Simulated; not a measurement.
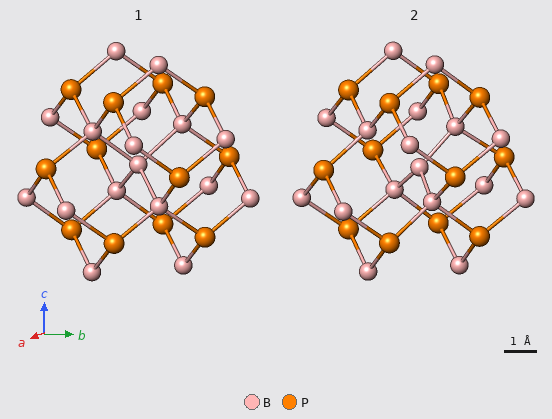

Two geometries of a defect cell of composition B33P31, drawn at one scale. One is the start of a relaxation, the other its converged end. The picture is a ball-and-stick view of the atoms within 4.2 Å of the atom that moves most (axes of the cell of the calculation (origin shifted)), seen slightly off an axis.

All numbers below come from DFT, PBEsol, PAW, plane waves. Set-up: plane-wave cutoff 420 eV; k-point mesh 1 × 1 × 1; mesh shifted by (0.25, 0.25, 0.25); no spin polarisation; atoms relaxed in a fixed cell; force threshold 0.03 eV/Å; at most 80 steps.

Question: Which of the two is the end point?

Answer: Structure 2 is the relaxed one. A B atom moves most: 0.22 Å along [−3 2 −2]. Largest moves by element: B 0.22 Å, P 0.07 Å. The cell doesn't change. Some distances before and after: B–B 1.972 → 2.244 Å, B–B 1.970 → 1.758 Å, B–B 1.922 → 1.751 Å, B–P 2.028 → 1.964 Å. Bond angles that change, for instance: B–B–P 109.0° → 117.9°, B–B–P 108.6° → 116.8°, B–B–P 109.7° → 116.8°. The energy falls by 1.297 eV per cell of the calculation in 7 geometry steps. The largest force component goes from 1.4 to 0.013 eV/Å.

The PBEsol relaxation behind this (64 atoms in its input) took 35 s of wall time on 7 threads of Arm Neoverse V2. The command was `dft run in.yaml --threads 7 --pin off --max-ram 13300MiB --runs-dir r --events-out ev --progress --plain`. The host was shared, so the time is rough. The program was a development build.
